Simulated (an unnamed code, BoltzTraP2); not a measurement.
## Strain and the band edges of Ba2TeSe (invented, CuAu-ordered zincblende type)

Aim: how do the band edges of Ba2TeSe (invented, CuAu-ordered zincblende type) move and split under small strains? The cell was relaxed beforehand at this level; its volume lies 9.7 % under that of the starting entry.

Main program and level: unnamed code; DFT PBE, scalar-relativistic, plane waves, PAW.

### 1. The starting structure

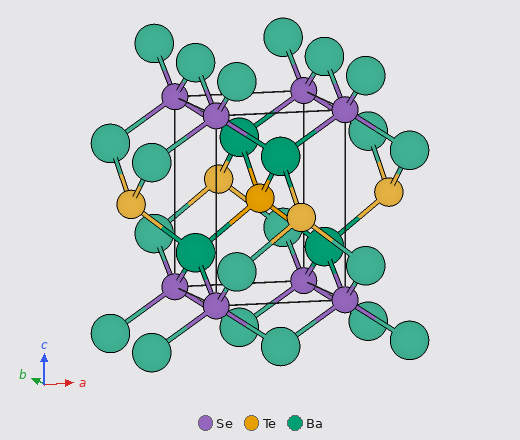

The cell as given, slightly off an axis (selenium purple, tellurium orange, barium teal). Some periodic images of atoms are drawn too.

### 2. Tighter thresholds

The runs that follow take small differences, which need a base closer to rest than an ordinary relaxation gives.

input.yaml reads:

```yaml
crystal:
  lattice:
    - [5.3425293588, 0.0, 0.0]
    - [0.0, 5.3425293588, 0.0]
    - [0.0, 0.0, 7.5877227039]
  atoms:
    - { symbol: Se, position: [0.0, 0.0, 0.0] }
    - { symbol: Te, position: [0.5, 0.5, 0.5] }
    - { symbol: Ba, position: [0.0, 0.5, 0.2295779176] }
    - { symbol: Ba, position: [0.5, 0.0, 0.7704220824] }
kpoints:
  mp_grid: { grid: [6, 6, 4] }
hamiltonian:
  xc: pbe
scf:
  occupations: { method: fixed }
output:
  forces: true
  stress: true
  eigenvalues: true
  write_density: true
  write_potential: true
  elf: true
  volumetric_format: npy
relax:
  adjacent_minimum: "off"
  f_tol: 0.001
  max_steps: 60
  cell: { stress_tol: 0.01 }
```

On the command line:

```sh
dft run input.yaml --threads 2 --pin off --max-ram 5120MiB --backend cpu --events-out ev --progress --plain --runs-dir out
```

Numbers of over 12 decimals in the logs are rounded to 6 here.

What it wrote:

```text
Engine: dft, x86_64-unknown-linux-gnu
Pseudopotentials: kind: paw
Pseudopotential: Se, paw, valence charge 16, recommended cutoff 420 eV (normal), Se.paw
Pseudopotential: Te, paw, valence charge 16, recommended cutoff 420 eV (normal), Te.paw
Pseudopotential: Ba, paw, valence charge 10, recommended cutoff 420 eV (normal), Ba.paw
Functional definition: PBE
  parameter kappa = 0.804
[...]
F+E_penalty+E_count = -24354.85903762 eV   max|allowed force component| = 2.645e-4 eV/Å   (the final SCF, on the basis selected at the relaxed cell)
  cell:  # Å, volume = 216.5975 Å³
    - [5.352294, 0.0, 0]
    - [0.0, 5.352294, 0.0]
    - [0, 0.0, 7.560899]
  atoms:
    - { symbol: Se, position: [0, 0.0, 0] }
    - { symbol: Te, position: [0.5, 0.5, 0.5] }
    - { symbol: Ba, position: [0, 0.5, 0.229503] }
    - { symbol: Ba, position: [0.5, 0.0, 0.770497] }
[key lines of the parts left out:]
SCF converged after 6 iterations
Free energy (F): -24354.859038 eV
Fermi energy:    3.282539 eV
P = ⅓ Tr σ = -0.0016 GPa (-0.016 kbar)
```

Wall time 40 s (2 threads of Intel Xeon Platinum 8488C (Sapphire Rapids), shared host); peak memory 0.61 GiB.

The steps of the relaxation:

```csv
step,energy less that of the first step (eV),largest force component (eV/Å),pressure (GPa),volume (Å³)
1,0.0000,0.0029,0.00,216.57
2,0.0000,0.0019,0.00,216.58
3,0.0000,0.0020,0.00,216.59
4,0.0000,0.0003,0.00,216.60
5*,0.0000,0.0003,0.00,216.60
```

Relaxation steps marked * repeat the geometry before them on a plane-wave basis chosen anew for their cell, so energy and pressure can jump there.

The run keeps the 8 symmetry operations that it works with, so distortions that break them were not tested.

```csv
"conventional cell, symmetrised",before,after,change
a (Å),5.343,5.352,+0.2 %
b (Å),5.343,5.352,+0.2 %
c (Å),7.588,7.561,-0.4 %
volume (Å³/atom),54.14,54.15,+0.0 %
```

Final coordinates:

```xyz
4
Lattice="5.3523 0.0000 0.0000 0.0000 5.3523 0.0000 0.0000 0.0000 7.5609" Properties=species:S:1:pos:R:3 pbc="T T T"
Se    0.0000    0.0000    0.0000
Te    2.6761    2.6761    3.7804
Ba    0.0000    2.6761    1.7352
Ba    2.6761    0.0000    5.8257
```

This step gave:

```
free energy                         : -24354.8590 eV
pressure                            : -0.001641 GPa
energy per atom                     : -6088.7148 eV
volume per atom                     : 54.15 Å³
VBM k                               : 0, 0, 0
CBM k                               : 0, 0, 0
gap on the ground-state mesh        : 2.369 eV
direct gap on the ground-state mesh : 2.369 eV
```

The cell grew by 0.0 % in volume.

### 3. Effective masses

The curvature is taken from levels at small steps around each extremum, in 13 directions and at two step lengths.

input.yaml reads:

```yaml
crystal:
  lattice:
    - [5.3522940511, 0.0, 0.0]
    - [0.0, 5.3522940511, 0.0]
    - [0.0, 0.0, 7.5608990633]
  atoms:
    - { symbol: Se, position: [0.0, 0.0, 0.0] }
    - { symbol: Te, position: [0.5, 0.5, 0.5] }
    - { symbol: Ba, position: [0.0, 0.5, 0.2295027462] }
    - { symbol: Ba, position: [0.5, 0.0, 0.7704972538] }
kpoints:
  mp_grid: { grid: [6, 6, 4] }
hamiltonian:
  xc: pbe
scf:
  occupations: { method: gaussian, width: 0.01 }
  n_extra_bands: 10
output:
  eigenvalues: true
  eigenstates:
    kpoints:
      - [0.0, 0.0, 0.0]
      - [0.006814752, 0.0, 0.0]
      - [0.0, 0.006814752, 0.0]
      - [0.0, 0.0, 0.009626836]
      - [0.004818758, 0.004818758, 0.0]
      - [0.004818758, -0.004818758, 0.0]
      - [0.004818758, 0.0, 0.006807201]
      - [0.004818758, 0.0, -0.006807201]
      [... 204 more points cut here ...]
checkpoint:
  read: start.run
  write: ck
  compress: false
  write_wavefunctions: false
  write_every: 100000
```

What it wrote:

```text
Warning: checkpoint.read: basis.xc_grid differs: saved 2, current 1 (points along each axis for each point of the dense box; where the key is left out runs that use forces, runs that use the stress, dielectric runs by a finite field, finite-displacement phonons, runs of phonons.displacement_patterns under a GGA or a meta-GGA, phonons by method: dfpt, dielectric runs by the response, runs on support functions, runs on [...]
[...]
--- Band table (eV; the first three rows and the last of 30) ---
  k-point 0: bands = [... 22 lower, 2.6450, 2.7176, 3.2826, 3.2826, 5.6519, 6.3384, 7.3134, 7.6112, ... 6 higher]
  k-point 1: bands = [... 22 lower, 2.6878, 2.6878, 3.2152, 3.2152, 6.0565, 6.4123, 7.3614, 7.6841, ... 6 higher]
  k-point 2: bands = [... 22 lower, 2.7435, 2.7435, 3.1355, 3.1355, 6.4885, 6.7469, 7.3035, 7.3766, ... 6 higher]
  k-point 29: bands = [... 22 lower, 2.8270, 2.8270, 3.1768, 3.2345, 6.1627, 6.3978, 7.0954, 7.0954, ... 6 higher]
[key lines of the parts left out:]
SCF converged after 3 iterations
Free energy (F): -24354.859104 eV
Fermi energy:    4.467238 eV
```

It took 59 s on 2 threads; peak memory 1.1 GiB.

This step gave:

```yaml
free_energy: -24354.8591 eV
gap: 2.369 eV
least_direct_gap_at_the_extrema: 2.369 eV
```

Principal masses from central differences at 0.008 and 0.03 1/Å; none where several bands meet, where no mass tensor could be fitted or where the gap at the point is too small for a parabola. Band extrema:

```csv
band,point,k1,k2,k3,valleys in the zone,degeneracy,E - E_VBM (eV),direct gap there (eV),m1 (m_e),m2 (m_e),m3 (m_e),DOS mass of one valley (m_e),conductivity mass (m_e),non-parabolicity (1/eV)
conduction,Γ,0,0,0,1,1,2.369,2.369,0.354,0.411,0.411,0.391,0.39,-
conduction,A,-0.5,-0.5,-0.5,1,1,2.88,2.928,1.1,1.1,12.7,2.49,1.58,-
valence,Γ,0,0,0,1,2,0,2.369,-,-,-,-,-,-
valence,A,-0.5,-0.5,-0.5,1,1,-0.0481,2.928,1.48,1.48,18.3,3.43,2.14,-
```

The refined gap is 2.369 eV, within a few meV of the value on the ground-state mesh. Spin–orbit coupling is left out, and with these heavy atoms it can move the edges and change the masses.

### 4. Strained cell: uniform, +0.5 %

Uniform scaling of the cell gives the volume potentials and the stiffness against it.

The cell differs from the one that the last finished run ended in (a 5.352 → 5.379 Å, b 5.352 → 5.379 Å, c 7.561 → 7.599 Å).

input.yaml reads:

```yaml
crystal:
  lattice:
    - [5.3790555213, 0.0, 0.0]
    - [0.0, 5.3790555213, 0.0]
    - [0.0, 0.0, 7.5987035586]
  atoms:
    - { symbol: Se, position: [0.0, 0.0, 0.0] }
    - { symbol: Te, position: [0.5, 0.5, 0.5] }
    - { symbol: Ba, position: [0.0, 0.5, 0.2295027462] }
    - { symbol: Ba, position: [0.5, 0.0, 0.7704972538] }
kpoints:
  mp_grid: { grid: [4, 4, 4] }
hamiltonian:
  xc: pbe
scf:
  occupations: { method: gaussian, width: 0.01 }
  n_extra_bands: 8
output:
  forces: true
  stress: true
  eigenvalues: true
  eigenstates: { kpoints: [[0.0, 0.0, 0.0], [0.5, 0.5, 0.5], [0.0, 0.0, 0.0]] }
  write_potential: true
  volumetric_format: npy
relax:
  adjacent_minimum: "off"
  f_tol: 0.002
  max_steps: 30
```

What it wrote:

```text
[...]
--- Relaxed structure (3 steps of the walk, 3 accepted, 0 SCFs on fresh bases) ---
  F+E_penalty+E_count = -24354.85572595 eV   max|allowed force component| = 5.870e-5 eV/Å
  atoms:
    - { symbol: Se, position: [0, 0.0, 0] }
    - { symbol: Te, position: [0.500000, 0.500000, 0.500000] }
    - { symbol: Ba, position: [0, 0.500000, 0.229648] }
    - { symbol: Ba, position: [0.500000, 0.0, 0.770352] }
[key lines of the parts left out:]
SCF converged after 4 iterations
Free energy (F): -24354.855726 eV
Fermi energy:    4.349659 eV
P = ⅓ Tr σ = -0.3049 GPa (-3.049 kbar)
```

Run time: 20 s. Hardware: 2 threads; peak memory 0.57 GiB.

Hardly anything moved in the relaxation; the energy changed by under 0.2 meV an atom.

A gap read on the k-mesh alone can miss the band edges.

From the run's Fermi level; bands 1 to 26 are filled. Levels at the listed points:

```csv
k1,k2,k3,band 24 (eV),band 25 (eV),band 26 (eV),band 27 (eV),band 28 (eV),band 29 (eV)
0,0,0,-1.722,-1.176,-1.176,1.176,1.877,2.835
0.5,0.5,0.5,-1.62,-1.281,-1.226,1.704,1.941,2.625
0,0,0,-1.722,-1.176,-1.176,1.176,1.877,2.835
```

The pressure is -0.30 GPa.

### 5. Strained cell: uniform, -0.5 %

The same strain reversed: the difference of the two runs gives the linear term.

The cell differs from the one that the last finished run ended in (a 5.379 → 5.326 Å, b 5.379 → 5.326 Å, c 7.599 → 7.523 Å).

input.yaml: that of step 4 with these lines changed.

```diff
@@ -2,5 +2,5 @@
   lattice:
-    - [5.3790555213, 0.0, 0.0]
-    - [0.0, 5.3790555213, 0.0]
-    - [0.0, 0.0, 7.5987035586]
+    - [5.3255325808, 0.0, 0.0]
+    - [0.0, 5.3255325808, 0.0]
+    - [0.0, 0.0, 7.523094568]
   atoms:
```

What it wrote:

```text
[...]
Crystal: 4 atoms, lattice volume = 213.365 Å³
Basis set: ecut = 420 eV, 4185 PW (Γ), exchange–correlation on 72×72×108 points (8 copies of the dense FFT grid, shifted against one another)
Bands: 34, of which v1, the nominal top of the filled ones, is band 26 counted from 1 (25 counted from 0)
Symmetry: 8 space group operations
[...]
k-point 17: bands = [... 22 lower, 2.9267, 2.9267, 3.2875, 3.3483, 6.2739, 6.5058, 7.2186, 7.2186, ... 4 higher]
--- Relaxed structure (3 steps of the walk, 3 accepted, 0 SCFs on fresh bases) ---
  F+E_penalty+E_count = -24354.85569959 eV   max|allowed force component| = 1.082e-4 eV/Å
  atoms:
    - { symbol: Se, position: [0, 0.0, 0.0] }
    - { symbol: Te, position: [0.5, 0.5, 0.5] }
    - { symbol: Ba, position: [0, 0.5, 0.229379] }
    - { symbol: Ba, position: [0.5, 0.0, 0.770621] }
[key lines of the parts left out:]
SCF converged after 4 iterations
Free energy (F): -24354.855700 eV
Fermi energy:    4.587544 eV
P = ⅓ Tr σ = 0.3221 GPa (3.221 kbar)
```

Elapsed: 16 s, on 2 threads; peak memory 0.55 GiB.

Hardly anything moved in the relaxation; the energy changed by under 0.2 meV an atom.

From the run's Fermi level; bands 1 to 26 are filled. Levels at the listed points:

```csv
k1,k2,k3,band 24 (eV),band 25 (eV),band 26 (eV),band 27 (eV),band 28 (eV),band 29 (eV)
0,0,0,-1.778,-1.193,-1.193,1.193,1.864,2.857
0.5,0.5,0.5,-1.661,-1.3,-1.239,1.686,1.918,2.631
0,0,0,-1.778,-1.193,-1.193,1.193,1.864,2.857
```

The pressure is 0.32 GPa.

### 6. Strained cell: along x, +0.5 %

A stretch along x gives the potentials and stresses for that axis.

The cell differs from the one that the last finished run ended in (a 5.326 → 5.379 Å, b 5.326 → 5.352 Å, c 7.523 → 7.561 Å).

input.yaml: that of step 5 with these lines changed.

```diff
@@ -2,5 +2,5 @@
   lattice:
-    - [5.3255325808, 0.0, 0.0]
-    - [0.0, 5.3255325808, 0.0]
-    - [0.0, 0.0, 7.523094568]
+    - [5.3790555213, 0.0, 0.0]
+    - [0.0, 5.3522940511, 0.0]
+    - [0.0, 0.0, 7.5608990633]
   atoms:
```

What it wrote:

```text
[...]
Crystal: 4 atoms, lattice volume = 217.680 Å³
Basis set: ecut = 420 eV, 4217 PW (Γ), exchange–correlation on 72×72×108 points (8 copies of the dense FFT grid, shifted against one another)
Bands: 34, of which v1, the nominal top of the filled ones, is band 26 counted from 1 (25 counted from 0)
Symmetry: 4 space group operations
[...]
k-point 26: bands = [... 22 lower, 2.7917, 2.7957, 3.1429, 3.1987, 6.1252, 6.3618, 7.0477, 7.0577, ... 4 higher]
--- Relaxed structure (3 steps of the walk, 3 accepted, 0 SCFs on fresh bases) ---
  F+E_penalty+E_count = -24354.85843434 eV   max|allowed force component| = 6.870e-4 eV/Å
  atoms:
    - { symbol: Se, position: [0, 0, -0.000543295] }
    - { symbol: Te, position: [0.500000, 0.5, 0.499509] }
    - { symbol: Ba, position: [0, 0.5, 0.230011] }
    - { symbol: Ba, position: [0.500000, 0, 0.771023] }
[key lines of the parts left out:]
SCF converged after 4 iterations
Free energy (F): -24354.858434 eV
Fermi energy:    4.429607 eV
P = ⅓ Tr σ = -0.1057 GPa (-1.057 kbar)
```

It took 22 s on 2 threads; peak memory 0.6 GiB; 43 s of CPU time.

Hardly anything moved in the relaxation; the energy changed by under 0.2 meV an atom.

From the run's Fermi level; bands 1 to 26 are filled. Levels at the listed points:

```csv
k1,k2,k3,band 24 (eV),band 25 (eV),band 26 (eV),band 27 (eV),band 28 (eV),band 29 (eV)
0,0,0,-1.741,-1.191,-1.181,1.181,1.873,2.842
0.5,0.5,0.5,-1.634,-1.287,-1.231,1.696,1.932,2.618
0,0,0,-1.741,-1.191,-1.181,1.181,1.873,2.842
```

### 7. Strained cell: along x, -0.5 %

The opposite sign, so that central differences cancel the even orders.

The cell differs from the one that the last finished run ended in (a 5.379 → 5.326 Å).

input.yaml: that of step 6 with these lines changed.

```diff
@@ -2,3 +2,3 @@
   lattice:
-    - [5.3790555213, 0.0, 0.0]
+    - [5.3255325808, 0.0, 0.0]
     - [0.0, 5.3522940511, 0.0]
```

What it wrote:

```text
[...]
Crystal: 4 atoms, lattice volume = 215.514 Å³
Basis set: ecut = 420 eV, 4185 PW (Γ), exchange–correlation on 72×72×108 points (8 copies of the dense FFT grid, shifted against one another)
Bands: 34, of which v1, the nominal top of the filled ones, is band 26 counted from 1 (25 counted from 0)
Symmetry: 4 space group operations
[...]
--- Relaxed structure (3 steps of the walk, 3 accepted, 0 SCFs on fresh bases) ---
  F+E_penalty+E_count = -24354.85845442 eV   max|allowed force component| = 1.106e-3 eV/Å
  atoms:
    - { symbol: Se, position: [0.0, 0, 0.000554891] }
    - { symbol: Te, position: [0.5, 0.500000, 0.500497] }
    - { symbol: Ba, position: [0.0, 0.500000, 0.228989] }
    - { symbol: Ba, position: [0.5, 0, 0.769959] }
[key lines of the parts left out:]
SCF converged after 4 iterations
Free energy (F): -24354.858454 eV
Fermi energy:    4.510596 eV
P = ⅓ Tr σ = 0.1038 GPa (1.038 kbar)
```

Wall time 22 s (2 threads); peak memory 0.6 GiB.

Hardly anything moved in the relaxation; the energy changed by under 0.2 meV an atom.

From the run's Fermi level; bands 1 to 26 are filled. Levels at the listed points:

```csv
k1,k2,k3,band 24 (eV),band 25 (eV),band 26 (eV),band 27 (eV),band 28 (eV),band 29 (eV)
0,0,0,-1.763,-1.193,-1.183,1.183,1.863,2.845
0.5,0.5,0.5,-1.647,-1.3,-1.24,1.69,1.923,2.622
0,0,0,-1.763,-1.193,-1.183,1.183,1.863,2.845
```

### 8. Strained cell: along z, +0.5 %

A stretch along z gives the potentials and stresses for that axis.

The cell differs from the one that the last finished run ended in (a 5.326 → 5.352 Å, c 7.561 → 7.599 Å).

input.yaml: that of step 7 with these lines changed.

```diff
@@ -2,5 +2,5 @@
   lattice:
-    - [5.3255325808, 0.0, 0.0]
+    - [5.3522940511, 0.0, 0.0]
     - [0.0, 5.3522940511, 0.0]
-    - [0.0, 0.0, 7.5608990633]
+    - [0.0, 0.0, 7.5987035586]
   atoms:
```

What it wrote:

```text
[...]
Crystal: 4 atoms, lattice volume = 217.680 Å³
Basis set: ecut = 420 eV, 4201 PW (Γ), exchange–correlation on 72×72×108 points (8 copies of the dense FFT grid, shifted against one another)
Bands: 34, of which v1, the nominal top of the filled ones, is band 26 counted from 1 (25 counted from 0)
Symmetry: 8 space group operations
[...]
--- Relaxed structure (3 steps of the walk, 3 accepted, 0 SCFs on fresh bases) ---
  F+E_penalty+E_count = -24354.85849706 eV   max|allowed force component| = 1.572e-5 eV/Å
  atoms:
    - { symbol: Se, position: [0, 0.0, 0.0] }
    - { symbol: Te, position: [0.500000, 0.500000, 0.500000] }
    - { symbol: Ba, position: [0, 0.500000, 0.229701] }
    - { symbol: Ba, position: [0.500000, 0.0, 0.770299] }
[key lines of the parts left out:]
SCF converged after 5 iterations
Free energy (F): -24354.858497 eV
Fermi energy:    4.429634 eV
P = ⅓ Tr σ = -0.1045 GPa (-1.045 kbar)
```

Wall time 17 s (2 threads); peak memory 0.57 GiB; 33 s of CPU time.

(Part 1 of 2 ends here.)

[Launcher and loader lines and one remark on files are left out of these logs.]

[Logs are printed without paths, hosts, clocks, repeated set-up lines and the standing remarks that a program may print on its own settings, such as how far it seeks lower states.]

[Hosts, paths, dates, database ids (printed as entryN), source tags and the programs' standing remarks are cut or masked in the printed files.]
